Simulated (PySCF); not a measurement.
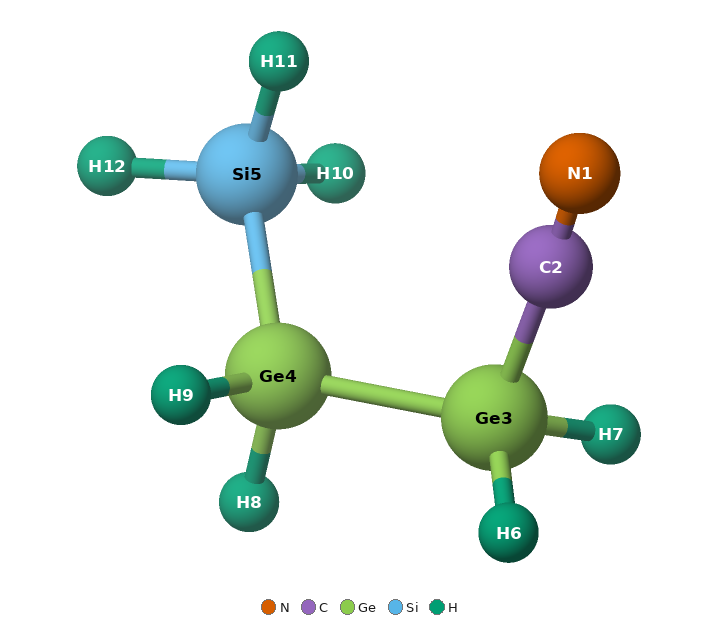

The geometry was computed by an optimisation with GFN2-xTB. No frequency run is at hand to confirm it as a minimum. Properties computed with B3LYP/pcJ-1 (pcSseg-1 on Ge) indirect spin-spin coupling, non-relativistic, gas phase (PySCF 2.14.0). Isotopes: 13C, 1H, 15N, 29Si.

Give the spin–spin coupling constants of these pairs, with the number of bonds between them: N1/C2, Si5/H12, Si5/H10, Si5/H11, Si5/H8, Si5/H9, N1/H6, N1/H7, Si5/H7, Si5/H6.

```csv
pair,bonds apart,J (Hz)
"N1, C2",1,−14.3
"Si5, H12",1,−222.8
"Si5, H10",1,−219.3
"Si5, H11",1,−227.3
"Si5, H8",2,−8.3
"Si5, H9",2,−8.6
"N1, H6",3,−1.1
"N1, H7",3,−1.1
"Si5, H7",3,0.8
"Si5, H6",3,−10.5
```

The geometry is semi-empirical. Around Ge, Si such bond lengths and angles can be off by a tenth of an ångström or more and by several degrees, and values that hang on the shape move with them.

Cost: the PySCF run behind this (12 atoms in its input) needed 56 s of wall time on one thread (processor not recorded).
